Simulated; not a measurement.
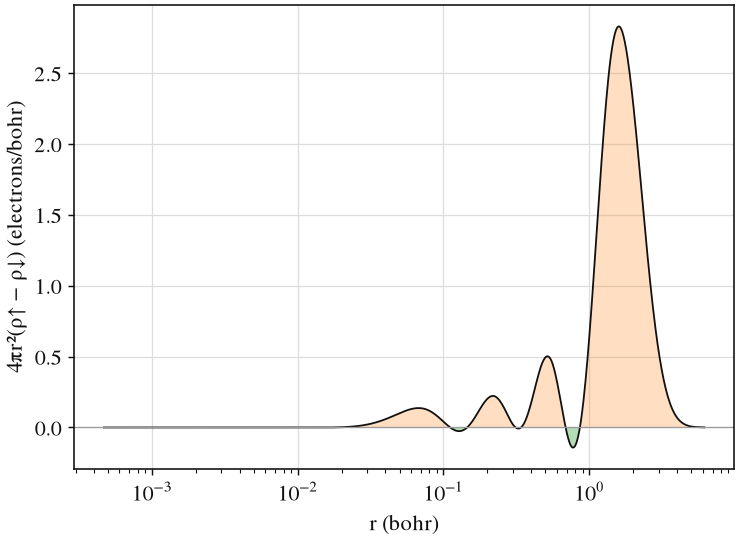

Bh³⁺ (Z = 107, 104 electrons); electrons: [Rn] 5f14 6d4 (high spin). Method: scalar-relativistic Kohn-Sham, SCAN, spin-polarised, spherical densities, finite nucleus; computed with the in-house radial solver.

```
Z 107
configuration [Rn] 5f14 6d4
relativity scalar-relativistic
functional scan,scan
spin polarised
nucleus finite rms 5.9733 fm
c 137.035999084
```

Launched within a batch that task.json describes:
```bash
python run_ks.py task.json out
```

The plot shows the radial spin density.

### What does the plot show?

The curve integrates to 4 unpaired electrons, held by 6d (+4). Its largest value, 2.83 electrons/bohr, lies near r = 1.6 bohr. Regions of the opposite sign hold 0.017 electrons in all, from the polarisation of filled shells.

Cost: the run behind this took 0.43 s (wall time) on one thread (processor not recorded).
